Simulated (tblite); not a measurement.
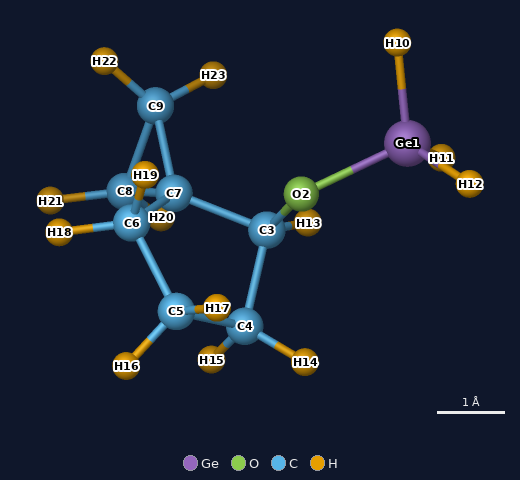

Fig. 1: The structure as given in the input (ball-and-stick view, seen at a tilt; atoms are numbered from 1 in the order of the input). Sticks mark near contacts. Bond lengths as drawn: C–C 1.48 to 1.54 Å, C–H 1.08 to 1.13 Å, C–O 1.37 Å, Ge–H 1.54 to 1.56 Å and Ge–O 1.78 Å.

**Geometry relaxation of C7H14GeO (part 1 of 3)**

- system: C7H14GeO
- method: GFN2-xTB geometry optimisation, gas phase (tblite 0.8.0)

It belongs to a series of runs on one base structure; here: constitutional isomer.

## Input file
```
{"job": {"kind": "relax", "xc": "GFN2-xTB", "basis": "xTB"}, "charge": 0, "multiplicity": 1}
Ge     2.985700     0.121400     0.255300
O      1.305100    -0.392600     0.515600
C      0.459400    -0.155300    -0.531500
C     -0.192100    -1.484800    -0.867100
C     -0.894700    -1.766300     0.474200
C     -1.222600    -0.401200     1.062300
C     -0.732800     0.571700     0.034900
C     -1.657000     1.390300    -0.788900
C     -0.750000     2.038900     0.242400
H      3.320600     1.211800     1.323300
H      3.146700     0.646700    -1.182600
H      3.897600    -1.092800     0.566300
H      0.909200     0.333300    -1.388700
H      0.584200    -2.261800    -1.083900
H     -0.953700    -1.379400    -1.647500
H     -1.823800    -2.366500     0.336900
H     -0.132900    -2.307600     1.084500
H     -2.296000    -0.346500     1.284300
H     -0.680800    -0.282400     2.044100
H     -1.410900     1.461500    -1.852900
H     -2.749500     1.422200    -0.506600
H     -1.213800     2.472800     1.146400
H      0.097500     2.593500    -0.237900
```

The first line tells a small driver script what to run in tblite; the rest is the geometry in Å.

Hardware: 1 CPU thread, shared host.

Launched with:
```bash
OMP_NUM_THREADS=1 python <driver script> task.json out
```

## Log
```
step      E/eV     max force
  0    -764.66361    2.470
  1    -764.95403    1.198
  2    -765.07893    0.767
  3    -765.13255    0.569
  4    -765.17132    0.338
  5    -765.19633    0.320
  6    -765.21159    0.380
  7    -765.22417    0.392
  8    -765.23557    0.313
  9    -765.24537    0.229
 10    -765.25341    0.210
 11    -765.26037    0.216
 12    -765.26850    0.201
 13    -765.27947    0.264
 14    -765.29139    0.234
 15    -765.29987    0.176
 16    -765.30429    0.138
 17    -765.30753    0.127
 18    -765.31067    0.117
 19    -765.31354    0.107
 20    -765.31594    0.117
 21    -765.31767    0.084
 22    -765.31889    0.075
 23    -765.31980    0.055
 24    -765.32052    0.064
 25    -765.32121    0.062
 26    -765.32200    0.078
 27    -765.32301    0.093
 28    -765.32418    0.086
 29    -765.32536    0.082
 30    -765.32648    0.082
 31    -765.32767    0.070
 32    -765.32909    0.093
 33    -765.33066    0.092
 34    -765.33211    0.077
 35    -765.33335    0.069
 36    -765.33446    0.066
 37    -765.33553    0.072
 38    -765.33663    0.081
 39    -765.33775    0.081
 40    -765.33888    0.074
 41    -765.34006    0.079
 42    -765.34130    0.085
 43    -765.34272    0.098
 44    -765.34445    0.099
 45    -765.34647    0.092
 46    -765.34853    0.108
 47    -765.35032    0.087
 48    -765.35193    0.080
 49    -765.35377    0.081
 50    -765.35613    0.102
 51    -765.35887    0.122
 52    -765.36169    0.110
 53    -765.36448    0.119
 54    -765.36728    0.132
 55    -765.37015    0.143
 56    -765.37308    0.142
 57    -765.37577    0.156
 58    -765.37735    0.159
 59    -765.38059    0.098
 60    -765.38292    0.073
 61    -765.38482    0.084
 62    -765.38633    0.089
 63    -765.38787    0.078
 64    -765.38932    0.075
 65    -765.39073    0.075
 66    -765.39180    0.070
 67    -765.39287    0.066
 68    -765.39390    0.076
 69    -765.39483    0.071
 70    -765.39561    0.064
 71    -765.39636    0.057
 72    -765.39726    0.069
 73    -765.39847    0.084
 74    -765.39998    0.101
 75    -765.40151    0.103
 76    -765.40277    0.076
 77    -765.40370    0.065
 78    -765.40452    0.065
 79    -765.40551    0.070
 80    -765.40670    0.080
 81    -765.40787    0.071
 82    -765.40888    0.076
 83    -765.40967    0.049
 84    -765.41030    0.045
 85    -765.41095    0.062
 86    -765.41175    0.088
 87    -765.41265    0.086
 88    -765.41350    0.057
 89    -765.41422    0.050
 90    -765.41492    0.082
 91    -765.41582    0.111
 92    -765.41691    0.109
 93    -765.41797    0.065
 94    -765.41884    0.058
 95    -765.41966    0.076
 96    -765.42058    0.102
 97    -765.42140    0.088
 98    -765.42186    0.051
 99    -765.42218    0.045
100    -765.42244    0.041
101    -765.42293    0.075
102    -765.42350    0.082
103    -765.42412    0.067
104    -765.42455    0.041
105    -765.42490    0.047
106    -765.42534    0.062
107    -765.42592    0.078
108    -765.42644    0.063
109    -765.42678    0.030
110    -765.42700    0.029
111    -765.42718    0.035
112    -765.42734    0.035
113    -765.42748    0.029
114    -765.42760    0.024
115    -765.42773    0.028
116    -765.42786    0.030
117    -765.42797    0.023
118    -765.42807    0.019
119    -765.42814    0.016
120    -765.42820    0.018
121    -765.42825    0.016
122    -765.42830    0.017
123    -765.42837    0.018
124    -765.42844    0.019
125    -765.42849    0.015
126    -765.42854    0.015
127    -765.42861    0.018
128    -765.42874    0.028
129    -765.42894    0.039
130    -765.42923    0.042
131    -765.42958    0.040
132    -765.43001    0.047
133    -765.43056    0.051
134    -765.43123    0.068
135    -765.43195    0.065
136    -765.43271    0.064
137    -765.43356    0.070
138    -765.43458    0.067
139    -765.43533    0.085
140    -765.43540    0.111
141    -765.43659    0.048
142    -765.43688    0.041
143    -765.43729    0.050
144    -765.43750    0.041
145    -765.43794    0.032
146    -765.43823    0.026
147    -765.43841    0.031
148    -765.43854    0.028
149    -765.43863    0.018
150    -765.43868    0.024
151    -765.43874    0.022
152    -765.43880    0.018
153    -765.43886    0.018
154    -765.43891    0.015
155    -765.43896    0.017
156    -765.43903    0.018
157    -765.43912    0.020
158    -765.43922    0.026
159    -765.43936    0.035
160    -765.43959    0.044
161    -765.43997    0.048
162    -765.44057    0.057
163    -765.44120    0.104
164    -765.44235    0.161
165    -765.44407    0.156
166    -765.44674    0.111
167    -765.44730    0.221
168    -765.44626    0.190
169    -765.45119    0.072
170    -765.45255    0.117
171    -765.45390    0.108
172    -765.45665    0.146
173    -765.45735    0.105
174    -765.45866    0.127
175    -765.45972    0.100
176    -765.46069    0.054
177    -765.46156    0.054
178    -765.46215    0.054
179    -765.46339    0.058
180    -765.46389    0.063
181    -765.46425    0.047
182    -765.46461    0.040
183    -765.46497    0.034
184    -765.46528    0.035
185    -765.46546    0.034
186    -765.46561    0.029
187    -765.46575    0.029
188    -765.46595    0.026
189    -765.46620    0.043
190    -765.46652    0.048
191    -765.46682    0.042
192    -765.46712    0.037
193    -765.46745    0.042
194    -765.46808    0.073
195    -765.46891    0.095
196    -765.46988    0.083
197    -765.47064    0.087
198    -765.47169    0.107
199    -765.47294    0.090
200    -765.47521    0.073
201    -765.47738    0.056
202    -765.47741    0.123
203    -765.47904    0.049
204    -765.47966    0.044
205    -765.48087    0.057
206    -765.48162    0.047
207    -765.48210    0.051
208    -765.48245    0.033
209    -765.48268    0.020
210    -765.48283    0.015
211    -765.48290    0.015
212    -765.48297    0.016
213    -765.48303    0.017
214    -765.48308    0.015
215    -765.48312    0.012
216    -765.48315    0.012
217    -765.48318    0.013
218    -765.48321    0.014
219    -765.48325    0.013
220    -765.48328    0.015
221    -765.48332    0.012
222    -765.48335    0.010
```

## Trajectory as extended XYZ (Å, eV, eV/Å), 21 of the 223 frames kept, from step=0 to step=222
```
23
Properties=species:S:1:pos:R:3:forces:R:3 step=0 energy=-764.66361
Ge    2.9857    0.1214    0.2553    0.6280   0.0170   0.8680
O     1.3051   -0.3926    0.5156    2.4080   0.4380   0.3300
C     0.4594   -0.1553   -0.5315   -1.6900  -0.1870  -0.8410
C    -0.1921   -1.4848   -0.8671    0.0300  -0.7940  -0.0230
C    -0.8947   -1.7663    0.4742    0.1840  -1.3350  -0.1100
C    -1.2226   -0.4012    1.0623   -0.3520  -0.3130   1.5650
C    -0.7328    0.5717    0.0349   -0.2010   0.2500   0.6520
C    -1.6570    1.3903   -0.7889   -1.0580   0.3060   0.2600
C    -0.7500    2.0389    0.2424    0.4570   0.9680  -0.8340
H     3.3206    1.2118    1.3233   -0.1600  -0.3910  -0.5250
H     3.1467    0.6467   -1.1826   -0.0730  -0.1770   0.4140
H     3.8976   -1.0928    0.5663   -0.3430   0.3990  -0.2040
H     0.9092    0.3333   -1.3887    0.1430   0.2310  -0.3220
H     0.5842   -2.2618   -1.0839   -0.7940   0.5470  -0.1420
H    -0.9537   -1.3794   -1.6475    0.4740  -0.1060  -0.1250
H    -1.8238   -2.3665    0.3369    0.8200   0.1510   0.1670
H    -0.1329   -2.3076    1.0845   -0.9570   0.2160  -0.1350
H    -2.2960   -0.3465    1.2843    0.2020   0.3090  -0.1310
H    -0.6808   -0.2824    2.0441   -0.4570   0.1050  -0.8930
H    -1.4109    1.4615   -1.8529   -0.3520   0.2550   0.4930
H    -2.7495    1.4222   -0.5066    1.2970  -0.3150  -0.6680
H    -1.2138    2.4728    1.1464    0.5290  -0.2640  -0.7580
H     0.0975    2.5935   -0.2379   -0.7360  -0.3100   0.9620
23
Properties=species:S:1:pos:R:3:forces:R:3 step=11 energy=-765.26037
Ge    3.0991    0.1543    0.2849    0.0100   0.0490  -0.1650
O     1.4408   -0.3267    0.4140    0.0380   0.0670  -0.1490
C     0.4246   -0.1576   -0.5619    0.0120   0.0250   0.0690
C    -0.2081   -1.5195   -0.8395    0.0160   0.0790  -0.0030
C    -0.9248   -1.8148    0.4866   -0.0130   0.0410   0.0230
C    -1.2647   -0.4298    1.0912   -0.0340   0.0480  -0.0260
C    -0.7401    0.5731    0.0753    0.0000  -0.0140  -0.0300
C    -1.6542    1.4045   -0.7752   -0.0040  -0.0960   0.0100
C    -0.7510    2.0617    0.2278    0.0170  -0.0690   0.0290
H     3.3478    1.2338    1.3073    0.0280  -0.0900  -0.0830
H     3.2423    0.6553   -1.1369    0.1680   0.0100   0.1350
H     3.9115   -1.0858    0.5517   -0.0360   0.1430   0.0020
H     0.8026    0.3514   -1.4631   -0.0080  -0.1350   0.1130
H     0.5306   -2.2723   -1.1121   -0.0060  -0.0030   0.1000
H    -0.9119   -1.4028   -1.6638   -0.0800  -0.0670   0.0240
H    -1.8017   -2.4439    0.3449   -0.0890   0.0940  -0.0540
H    -0.2494   -2.3478    1.1531    0.0530   0.0030   0.0010
H    -2.3274   -0.2983    1.2851   -0.0670  -0.0350  -0.0760
H    -0.7347   -0.2906    2.0355   -0.0150  -0.0320  -0.0200
H    -1.4454    1.5142   -1.8301    0.0810   0.0210   0.0410
H    -2.7106    1.3545   -0.5593   -0.0310   0.0590   0.0390
H    -1.1860    2.5061    1.1097   -0.0460  -0.0730   0.0330
H     0.1061    2.6077   -0.1420    0.0070  -0.0240  -0.0120
23
Properties=species:S:1:pos:R:3:forces:R:3 step=22 energy=-765.31889
Ge    3.1618    0.2038    0.2204   -0.0360  -0.0090   0.0110
O     1.5018   -0.2883    0.3140    0.0440   0.0080  -0.0060
C     0.4118   -0.1672   -0.5796    0.0010  -0.0480  -0.0060
C    -0.2213   -1.5406   -0.8095    0.0080  -0.0460  -0.0030
C    -0.9688   -1.8182    0.5021    0.0150  -0.0160   0.0000
C    -1.3086   -0.4319    1.0884   -0.0010   0.0110  -0.0140
C    -0.7436    0.5577    0.0842    0.0220   0.0070  -0.0100
C    -1.6450    1.4061   -0.7608   -0.0100  -0.0080  -0.0260
C    -0.7526    2.0400    0.2637    0.0330  -0.0020   0.0400
H     3.3911    1.2495    1.2745   -0.0390   0.0120  -0.0330
H     3.4938    0.7349   -1.1515   -0.0370  -0.0180   0.0250
H     3.9381   -1.0365    0.5465   -0.0100   0.0180  -0.0280
H     0.7323    0.3100   -1.5142   -0.0420  -0.0020   0.0110
H     0.5200   -2.3026   -1.0416    0.0280  -0.0110   0.0310
H    -0.9229   -1.4631   -1.6413    0.0160   0.0000  -0.0110
H    -1.8620   -2.4181    0.3290    0.0140   0.0220   0.0020
H    -0.3193   -2.3664    1.1828   -0.0060   0.0040   0.0150
H    -2.3814   -0.2977    1.2254    0.0050   0.0210  -0.0120
H    -0.8215   -0.2966    2.0564   -0.0230  -0.0030  -0.0380
H    -1.4047    1.5372   -1.8037    0.0340   0.0200  -0.0640
H    -2.7061    1.3716   -0.5687   -0.0270   0.0130   0.0410
H    -1.2053    2.4507    1.1515   -0.0070   0.0070   0.0610
H     0.1075    2.5927   -0.0852    0.0170   0.0210   0.0150
23
Properties=species:S:1:pos:R:3:forces:R:3 step=33 energy=-765.33066
Ge    3.1520    0.2249    0.1952    0.0560   0.0300   0.0370
O     1.5099   -0.2970    0.2789    0.0190   0.0000   0.0410
C     0.4065   -0.1867   -0.5951    0.0260  -0.0740  -0.0190
C    -0.2070   -1.5727   -0.7926   -0.0560  -0.0720   0.0090
C    -0.9845   -1.8228    0.5074   -0.0120  -0.0020   0.0190
C    -1.3292   -0.4280    1.0664   -0.0040  -0.0260  -0.0140
C    -0.7346    0.5513    0.0726    0.0030  -0.0080  -0.0210
C    -1.6204    1.4334   -0.7505   -0.0030   0.0620  -0.0190
C    -0.7256    2.0271    0.2986   -0.0350   0.0160   0.0080
H     3.3309    1.2970    1.2344    0.0160  -0.0390  -0.0280
H     3.4963    0.7484   -1.1723   -0.0350   0.0150  -0.0420
H     3.9448   -1.0071    0.5183   -0.0180   0.0650   0.0250
H     0.7020    0.2751   -1.5439    0.0340   0.0200  -0.0140
H     0.5536   -2.3308   -0.9704    0.0180   0.0130  -0.0060
H    -0.8824   -1.5386   -1.6473   -0.0210  -0.0030  -0.0200
H    -1.8793   -2.4172    0.3240    0.0230   0.0030   0.0040
H    -0.3564   -2.3620    1.2152   -0.0060  -0.0130  -0.0170
H    -2.4042   -0.2800    1.1663    0.0030  -0.0110   0.0400
H    -0.8651   -0.2854    2.0433   -0.0450  -0.0050   0.0150
H    -1.3728    1.5942   -1.7882    0.0200   0.0180  -0.0380
H    -2.6821    1.4064   -0.5588   -0.0260   0.0170   0.0000
H    -1.1895    2.3951    1.2004    0.0230   0.0400   0.0430
H     0.1322    2.6026   -0.0188    0.0190  -0.0470  -0.0020
23
Properties=species:S:1:pos:R:3:forces:R:3 step=44 energy=-765.34445
Ge    3.1234    0.2785    0.1575    0.0860   0.0430  -0.0220
O     1.5085   -0.3180    0.2651   -0.0050  -0.0100   0.0740
C     0.3976   -0.2276   -0.6041    0.0180   0.0220   0.0120
C    -0.1977   -1.6265   -0.7690   -0.0210   0.0190  -0.0380
C    -1.0101   -1.8435    0.5131   -0.0230  -0.0050   0.0120
C    -1.3745   -0.4404    1.0319    0.0230   0.0460   0.0010
C    -0.7399    0.5332    0.0533   -0.0100   0.0120  -0.0480
C    -1.5806    1.4896   -0.7406    0.0150   0.0440   0.0170
C    -0.6761    1.9988    0.3454   -0.0060   0.0100  -0.0240
H     3.2935    1.3711    1.1734   -0.0220   0.0440  -0.0260
H     3.4095    0.7781   -1.2380   -0.0180  -0.0130   0.0520
H     3.9722   -0.9000    0.5243   -0.0120   0.0120  -0.0270
H     0.6966    0.2149   -1.5622   -0.0220   0.0080  -0.0120
H     0.5856   -2.3717   -0.8985   -0.0040  -0.0040   0.0230
H    -0.8391   -1.6394   -1.6481   -0.0820   0.0240  -0.0500
H    -1.9002   -2.4391    0.3239   -0.0320  -0.0560  -0.0380
H    -0.4014   -2.3703    1.2448    0.0120  -0.0020   0.0430
H    -2.4518   -0.2874    1.1037    0.0160  -0.0330  -0.0330
H    -0.9450   -0.2792    2.0208   -0.0180  -0.0230   0.0540
H    -1.3137    1.7090   -1.7655    0.0330  -0.0730   0.0390
H    -2.6489    1.4944   -0.5706    0.0590   0.0060   0.0330
H    -1.1207    2.3511    1.2654    0.0010  -0.0220  -0.0280
H     0.2080    2.5513    0.0572    0.0090  -0.0520  -0.0140
```

The GFN2-xTB geometry optimisation behind this (23 atoms in its input) took 1.6 s of wall time on one thread of Arm Neoverse V2, with a peak memory of 0.18 GiB. The machine was shared, so the time is rough.
